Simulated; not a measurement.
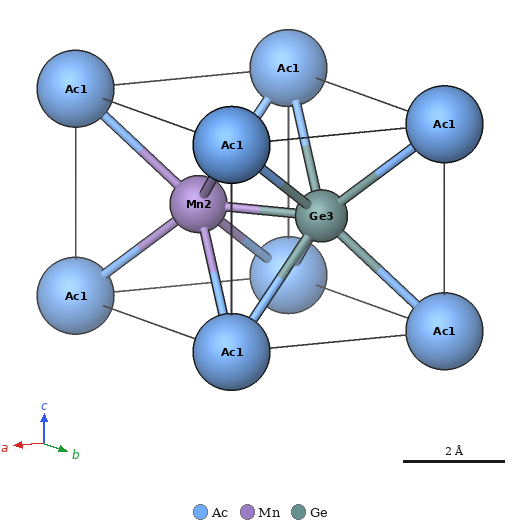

*The starting structure (ball-and-stick view of the cell of the calculation, seen at an oblique angle; atoms are numbered from 1 in the order of the input).*

AcMnGe: geometry relaxation (part 1 of 2)

AcMnGe (3 atoms in the cell), computed with DFT PBEsol, scalar-relativistic, plane waves, PAW, spin-polarised.

The structure was built on a prototype by a generator; it need not be a known phase. It belongs to a series of runs on one base structure; here: volume 24.478 Å³/atom. Figures and captions count atoms from 1; the log counts them from 0 in places.

### Input file
```yaml
crystal:
  lattice:
    - [4.3832021038, 0.0, 0.0]
    - [-2.1916010519, 3.7959643718, 0.0]
    - [0.0, 0.0, 4.4134546074]
  atoms:
    - { symbol: Ac, position: [0.0, 0.0, 0.0] }
    - { symbol: Mn, position: [0.6666666667, 0.3333333333, 0.5], spin: 3.91 }
    - { symbol: Ge, position: [0.3333333333, 0.6666666667, 0.5] }
basis:
  ecutwfc: 600
  ecutrho_ratio: 5
kpoints:
  mp_grid: { grid: [6, 6, 4] }
hamiltonian:
  xc: pbesol
scf:
  occupations: { method: gaussian, width: 0.05 }
output:
  forces: true
  stress: true
  eigenvalues: true
  populations: true
magnetization:
  spin_polarized: true
relax:
  f_tol: 0.01
  max_steps: 40
  cell: { stress_tol: 0.1, fix: [volume] }
```

Hardware: 4 threads of Arm Neoverse N1, 16 GiB of memory available, shared host.

Launched with:
```bash
dft run input.yaml --threads 4 --pin off --max-ram 4096MiB --backend cpu --events-out ev --progress --plain --runs-dir out
```

### Log
```
Ac: projections on atomic orbitals take those of the free atom [Xe 4f14] 5d10 5f0 6s2 6p6 6d1 7s2, of charge +0.00 (hamiltonian.pseudopotentials.projection_atoms); the dataset's partial waves leave at most 8.6e-6 of an orbital's norm unspanned inside its sphere
Engine: dft, aarch64-unknown-linux-gnu
Pseudopotentials: kind: paw
Pseudopotential: Ac, paw, valence charge 21, recommended cutoff 590 eV (normal), Ac.paw
Pseudopotential: Mn, paw, valence charge 15, recommended cutoff 420 eV (normal), Mn.paw
Pseudopotential: Ge, paw, valence charge 14, recommended cutoff 420 eV (normal), Ge.paw
Functional definition: PBEsol
  exchange = pbesol_x
  correlation = pbesol_c
Crystal: 3 atoms, lattice volume = 73.433 Å³
Basis set: ecut = 600 eV, 2447 PW (Γ), exchange–correlation on 80×80×80 points (8 copies of the dense FFT grid, shifted against one another)
Bands: 33, of which v1, the nominal top of the filled ones, is band 25 counted from 1 (24 counted from 0)
Symmetry: 12 space group operations
Space group: P-6m2 (ITA 187), of the structure as read, at distance tolerance 4.2e-5 Å
Magnetic group: BNS 187.209 (UNI 1439), of the structure as read, at distance tolerance 4.2e-5 Å
k-points: 21 of 144 (time reversal used)
Non-local potential: Ac, projectors of the file, l = 0: 3, l = 1: 3, l = 2: 3, l = 3: 3
Non-local potential: Mn, projectors of the file, l = 0: 3, l = 1: 2, l = 2: 3, l = 3: 1
Non-local potential: Ge, projectors of the file, l = 0: 2, l = 1: 2, l = 2: 3, l = 3: 1
PAW form: soft (Blöchl's): semilocal exchange-correlation on the pseudo side does not see the compensation charge
PAW frozen core: Ac, regenerated for the run's functional, and the local potential with it (the file was generated under x = pbe(κ = 0.804, μ = 0.2195149727645171), c = pbe(β = 0.06672455060314922))
PAW frozen core: Mn, regenerated for the run's functional, and the local potential with it (the file was generated under x = pbe(κ = 0.804, μ = 0.2195149727645171), c = pbe(β = 0.06672455060314922))
PAW frozen core: Ge, regenerated for the run's functional, and the local potential with it (the file was generated under x = pbe(κ = 0.804, μ = 0.2195149727645171), c = pbe(β = 0.06672455060314922))
PAW one-centre angular grid: Ac, 590 points (default); XC on 64 Gauss nodes
PAW one-centre angular grid: Mn, 590 points (default); XC on 64 Gauss nodes
PAW one-centre angular grid: Ge, 590 points (default); XC on 64 Gauss nodes
Initial density: superposition of atomic densities (chi_scale 0.1, normalization cell, long waves kept (reshape's long-wave potential 0.00 eV rms))
Starting moments: Σ|m| = 3.91 μB on 1 of 3 sites
Initial wavefunctions: pseudopotential atomic-orbital guess
Functional: x = pbesol(κ = 0.804, μ = 0.12345679012345678), c = pbesol(β = 0.046)
SCF iter   1: F=—  HF=-23982.025131 eV  |F-HF|=—  |Δ(HF+E_count)|=         —  Δρ=2.52e-2 (↑2.52e-2 ↓2.48e-2)  dr2=2.55e0  dr2_m=1.48e-2  M=4.057 μB ∫|m|=4.241 μB  β_m=0.30  ethr=3.10e-3  ⟨swp⟩=9.9  Hψ=7121  notcnv=0  defer=5
Mixer restart at iter 1: flushing history
preconditioner: auto → Kerker (q_TF=auto, 2.559 Å⁻¹)  [metal: Δε(μ)=0.040 eV  Ē_g=13.664 eV  σ=0.050 eV  W_gap=0.41  n_scr=20 (ndim 8)  ℏωp=23.7 eV  f_vac=0.000  D(μ)=2.11/eV (n_scr^D=20)]
spin=Collinear: Kerker preconditioning applied to the charge; magnetization (m = ρ↑ − ρ↓) channel mixes plain (no charge-response kernel on spin).
SCF iter   2: F=—  HF=-23981.439507 eV  |F-HF|=—  |Δ(HF+E_count)|=   5.86e-1  Δρ=1.52e-2 (↑1.46e-2 ↓1.52e-2)  dr2=9.70e-1  dr2_m=1.45e-2  M=4.062 μB ∫|m|=4.276 μB  β_m=0.44  ethr=3.10e-3  ⟨swp⟩=2.7  Hψ=2624  notcnv=0  defer=122
SCF iter   3: F=—  HF=-23981.376219 eV  |F-HF|=—  |Δ(HF+E_count)|=   6.33e-2  Δρ=7.36e-3 (↑7.36e-3 ↓7.15e-3)  dr2=2.07e-1  dr2_m=2.27e-3  M=4.046 μB ∫|m|=4.296 μB  β_m=0.60  ethr=1.94e-3  ⟨swp⟩=3.1  Hψ=2088  notcnv=0  defer=122
SCF iter   4: F=—  HF=-23981.444732 eV  |F-HF|=—  |Δ(HF+E_count)|=         —  Δρ=6.82e-3 (↑2.63e-3 ↓6.82e-3)  dr2=6.59e-2  dr2_m=9.03e-3  M=3.912 μB ∫|m|=4.238 μB  β_m=0.60  ethr=4.14e-4  ⟨swp⟩=3.1  Hψ=2692  notcnv=0  defer=126
Mixer restart at iter 4: flushing history
SCF iter   5: F=—  HF=-23981.450358 eV  |F-HF|=—  |Δ(HF+E_count)|=   5.63e-3  Δρ=3.46e-3 (↑3.46e-3 ↓2.85e-3)  dr2=1.37e-2  dr2_m=4.74e-3  M=3.894 μB ∫|m|=4.237 μB  β_m=0.80  ethr=1.32e-4  ⟨swp⟩=2.2  Hψ=1874  notcnv=0  defer=125
SCF iter   6: F=—  HF=-23981.449270 eV  |F-HF|=—  |Δ(HF+E_count)|=   1.09e-3  Δρ=2.47e-3 (↑2.47e-3 ↓1.03e-3)  dr2=1.06e-2  dr2_m=4.33e-4  M=3.887 μB ∫|m|=4.250 μB  β_m=0.67  ethr=2.74e-5  ⟨swp⟩=2.0  Hψ=2496  notcnv=0  defer=127
SCF iter   7: F=—  HF=-23981.446186 eV  |F-HF|=—  |Δ(HF+E_count)|=   3.08e-3  Δρ=1.10e-3 (↑5.84e-4 ↓1.10e-3)  dr2=1.57e-3  dr2_m=8.51e-5  M=3.887 μB ∫|m|=4.257 μB  β_m=0.84  ethr=2.13e-5  ⟨swp⟩=2.0  Hψ=2392  notcnv=0  defer=126
SCF iter   8: F=—  HF=-23981.446974 eV  |F-HF|=—  |Δ(HF+E_count)|=   7.88e-4  Δρ=4.70e-4 (↑4.70e-4 ↓1.97e-4)  dr2=3.28e-4  dr2_m=2.59e-5  M=3.890 μB ∫|m|=4.266 μB  β_m=0.73  ethr=3.14e-6  ⟨swp⟩=2.0  Hψ=2446  notcnv=0  defer=127
SCF iter   9: F=—  HF=-23981.446877 eV  |F-HF|=—  |Δ(HF+E_count)|=   9.74e-5  Δρ=3.01e-4 (↑3.01e-4 ↓1.99e-4)  dr2=1.89e-4  dr2_m=3.72e-6  M=3.890 μB ∫|m|=4.268 μB  β_m=0.86  ethr=6.55e-7  ⟨swp⟩=2.0  Hψ=1954  notcnv=0  defer=127
SCF iter  10: F=—  HF=-23981.446889 eV  |F-HF|=—  |Δ(HF+E_count)|=   1.24e-5  Δρ=5.60e-5 (↑5.60e-5 ↓2.77e-5)  dr2=4.52e-6  dr2_m=2.16e-7  M=3.888 μB ∫|m|=4.269 μB  β_m=0.90  ethr=3.78e-7  ⟨swp⟩=2.0  Hψ=1636  notcnv=0  defer=127
SCF iter  11: F=—  HF=-23981.446888 eV  |F-HF|=—  |Δ(HF+E_count)|=   9.25e-7  Δρ=1.94e-5 (↑1.20e-5 ↓1.94e-5)  dr2=9.95e-7  dr2_m=1.21e-8  M=3.889 μB ∫|m|=4.269 μB  β_m=0.95  ethr=9.03e-9  ⟨swp⟩=2.0  Hψ=2030  notcnv=0  defer=127
SCF iter  12: F=—  HF=-23981.446888 eV  |F-HF|=—  |Δ(HF+E_count)|=   2.56e-8  Δρ=5.88e-6 (↑5.88e-6 ↓2.59e-6)  dr2=6.07e-8  dr2_m=3.31e-9  M=3.889 μB ∫|m|=4.269 μB  β_m=0.97  ethr=1.99e-9  ⟨swp⟩=2.0  Hψ=1613  notcnv=0  defer=127
SCF iter  13: F=-23981.446888 eV  HF=-23981.446888 eV  |F-HF|=3.58e-8  |Δ(HF+E_count)|=   9.40e-9  Δρ=4.85e-6 (↑1.85e-6 ↓4.85e-6)  dr2=4.22e-8  dr2_m=1.63e-9  M=3.889 μB ∫|m|=4.269 μB  ethr=1.21e-10  ⟨swp⟩=11.3  Hψ=6961  notcnv=0
SCF 1 converged in 13 iterations: F = -23981.446888 eV  dr2 = 4.22e-8
  greatest PAW one-centre occupation: 1.003 electrons in one spin orbital (limit 2), on the Mn atom at site 1 (counted from 0), in its partial waves of l = 1
relax step   1: F+E_penalty+E_count = -23981.44688825 eV  Δ(F+E_penalty+E_count) = +0.000e0 eV  max|allowed force component| = 4.318e-17 eV/Å  Δτ_max = 0.0000 Å  P = +0.052 GPa  Ω = 73.433 Å³  fix = [volume]  reactions: volume +0.052 GPa  (13 SCF iters, dr2 threshold 1.00e-7 eV, accepted)
Initial density: handed on by an earlier stage of this run
Starting moments: Σ|m| = 3.91 μB on 1 of 3 sites; this step starts from the density that it was given
Initial wavefunctions: those handed on with the density
iter 1 solved again at ethr=2.48e-8 eV; its pass at ethr=3.10e-3 eV (dr2=1.24e-5 eV) is discarded
SCF iter   1: F=—  HF=-23981.447059 eV  |F-HF|=—  |Δ(HF+E_count)|=         —  Δρ=1.44e-4 (↑1.44e-4 ↓9.71e-5)  dr2=1.58e-5  dr2_m=5.81e-6  M=3.891 μB ∫|m|=4.271 μB  β_m=0.65  ethr=2.48e-8  ⟨swp⟩=3.0  Hψ=8826  notcnv=0
preconditioner: auto → none  [metal: Δε(μ)=0.018 eV  Ē_g=9.414 eV  σ=0.050 eV  W_gap=0.20  n_scr=8 (ndim 8)  ℏωp=19.4 eV  f_vac=0.000  D(μ)=1.41/eV (n_scr^D=8)]
SCF iter   2: F=—  HF=-23981.447059 eV  |F-HF|=—  |Δ(HF+E_count)|=   7.73e-7  Δρ=5.74e-5 (↑5.31e-5 ↓5.74e-5)  dr2=6.37e-6  dr2_m=3.84e-7  M=3.891 μB ∫|m|=4.271 μB  β_m=0.44  ethr=2.48e-8  ⟨swp⟩=2.0  Hψ=2446  notcnv=0
SCF iter   3: F=—  HF=-23981.447060 eV  |F-HF|=—  |Δ(HF+E_count)|=   1.86e-6  Δρ=5.33e-5 (↑5.33e-5 ↓3.05e-5)  dr2=8.38e-7  dr2_m=9.66e-7  M=3.891 μB ∫|m|=4.271 μB  β_m=0.45  ethr=1.27e-8  ⟨swp⟩=2.0  Hψ=2446  notcnv=0
SCF iter   4: F=—  HF=-23981.447061 eV  |F-HF|=—  |Δ(HF+E_count)|=   3.98e-7  Δρ=2.34e-5 (↑2.34e-5 ↓1.97e-5)  dr2=1.32e-7  dr2_m=2.71e-7  M=3.891 μB ∫|m|=4.271 μB  β_m=0.59  ethr=1.68e-9  ⟨swp⟩=2.0  Hψ=1578  notcnv=0
SCF iter   5: F=—  HF=-23981.447061 eV  |F-HF|=—  |Δ(HF+E_count)|=   5.28e-7  Δρ=1.02e-5 (↑1.02e-5 ↓9.04e-6)  dr2=2.25e-8  dr2_m=5.91e-8  M=3.891 μB ∫|m|=4.272 μB  β_m=0.67  ethr=2.65e-10  ⟨swp⟩=2.2  Hψ=2174  notcnv=0
SCF iter   6: F=—  HF=-23981.447062 eV  |F-HF|=—  |Δ(HF+E_count)|=   1.60e-7  Δρ=4.35e-6 (↑3.13e-6 ↓4.35e-6)  dr2=1.90e-8  dr2_m=7.87e-9  M=3.891 μB ∫|m|=4.272 μB  β_m=0.68  ethr=4.50e-11  ⟨swp⟩=2.3  Hψ=2217  notcnv=0
SCF iter   7: F=-23981.447062 eV  HF=-23981.447062 eV  |F-HF|=9.68e-10  |Δ(HF+E_count)|=   3.43e-8  Δρ=2.21e-6 (↑1.43e-6 ↓2.21e-6)  dr2=1.18e-9  dr2_m=1.97e-9  M=3.891 μB ∫|m|=4.272 μB  ethr=3.80e-11  ⟨swp⟩=2.2  Hψ=4432  notcnv=0
SCF 2 converged in 7 iterations: F = -23981.447062 eV  dr2 = 1.18e-9
relax step   2: F+E_penalty+E_count = -23981.44706154 eV  Δ(F+E_penalty+E_count) = -1.733e-4 eV  max|allowed force component| = 6.476e-17 eV/Å  Δτ_max = 0.0000 Å  P = +0.006 GPa  Ω = 73.433 Å³  energy of the carried Pulay correction = -2.464e-7 eV  fix = [volume]  reactions: volume +0.006 GPa  (7 SCF iters, dr2 threshold 1.12e-7 eV, accepted)
Initial wavefunctions: pseudopotential atomic-orbital guess (no wavefunctions were taken with the density)
iter 1 solved again at ethr=2.76e-8 eV; its pass at ethr=3.10e-3 eV (dr2=1.38e-5 eV) is discarded
SCF iter   1: F=—  HF=-23981.447056 eV  |F-HF|=—  |Δ(HF+E_count)|=         —  Δρ=2.34e-6 (↑2.34e-6 ↓1.73e-6)  dr2=1.63e-9  dr2_m=2.18e-9  M=3.891 μB ∫|m|=4.272 μB  β_m=0.65  ethr=2.76e-8  ⟨swp⟩=5.5  Hψ=12375  notcnv=0
SCF iter   2: F=—  HF=-23981.447061 eV  |F-HF|=—  |Δ(HF+E_count)|=   4.96e-6  Δρ=1.29e-6 (↑1.29e-6 ↓1.27e-6)  dr2=2.91e-9  dr2_m=3.09e-10  M=3.891 μB ∫|m|=4.272 μB  β_m=0.40  ethr=3.25e-12  ⟨swp⟩=3.5  Hψ=3492  notcnv=0
SCF iter   3: F=—  HF=-23981.447061 eV  |F-HF|=—  |Δ(HF+E_count)|=  6.55e-11  Δρ=9.12e-7 (↑9.07e-7 ↓9.12e-7)  dr2=5.35e-11  dr2_m=5.01e-10  M=3.891 μB ∫|m|=4.272 μB  β_m=0.54  ethr=3.25e-12  ⟨swp⟩=2.0  Hψ=2446  notcnv=0
SCF iter   4: F=—  HF=-23981.447061 eV  |F-HF|=—  |Δ(HF+E_count)|=  9.09e-10  Δρ=3.86e-7 (↑3.86e-7 ↓2.91e-7)  dr2=3.50e-11  dr2_m=6.75e-11  M=3.891 μB ∫|m|=4.272 μB  β_m=0.58  ethr=1.00e-12  ⟨swp⟩=2.0  Hψ=1887  notcnv=0
SCF iter   5: F=—  HF=-23981.447061 eV  |F-HF|=—  |Δ(HF+E_count)|=  1.06e-10  Δρ=1.93e-7 (↑1.93e-7 ↓1.22e-7)  dr2=8.79e-12  dr2_m=1.49e-11  M=3.891 μB ∫|m|=4.272 μB  β_m=0.70  ethr=1.00e-12  ⟨swp⟩=2.0  Hψ=1697  notcnv=0
SCF iter   6: F=—  HF=-23981.447061 eV  |F-HF|=—  |Δ(HF+E_count)|=  4.00e-11  Δρ=1.08e-7 (↑4.81e-8 ↓1.08e-7)  dr2=1.78e-11  dr2_m=9.93e-13  M=3.891 μB ∫|m|=4.272 μB  β_m=0.62  ethr=1.00e-12  ⟨swp⟩=1.0  Hψ=1386  notcnv=0
SCF iter   7: F=-23981.447061 eV  HF=-23981.447061 eV  |F-HF|=7.28e-11  |Δ(HF+E_count)|=  2.18e-11  Δρ=2.06e-7 (↑7.79e-8 ↓2.06e-7)  dr2=7.04e-11  dr2_m=2.99e-12  M=3.891 μB ∫|m|=4.272 μB  ethr=1.00e-12  ⟨swp⟩=3.4  Hψ=4260  notcnv=0
SCF 3 converged in 7 iterations: F = -23981.447061 eV  dr2 = 7.04e-11
relax step   3: F+E_penalty+E_count = -23981.44706074 eV  Δ(F+E_penalty+E_count) = +8.062e-7 eV  max|allowed force component| = 4.318e-17 eV/Å  Δτ_max = 0.0000 Å  P = +0.006 GPa  Ω = 73.433 Å³  fix = [volume]  reactions: volume +0.006 GPa  stress off target by 1.56e-2 GPa on what of the cell is left free  SCF on the basis re-selected at this cell (its energy is not comparable with the rows above)  (7 SCF iters)
```

Run time: the PBEsol fixed-volume relaxation behind this (3 atoms in its input) took 31 s on 4 threads of Arm Neoverse N1. The machine was shared, so the time is rough. The program was a development build.
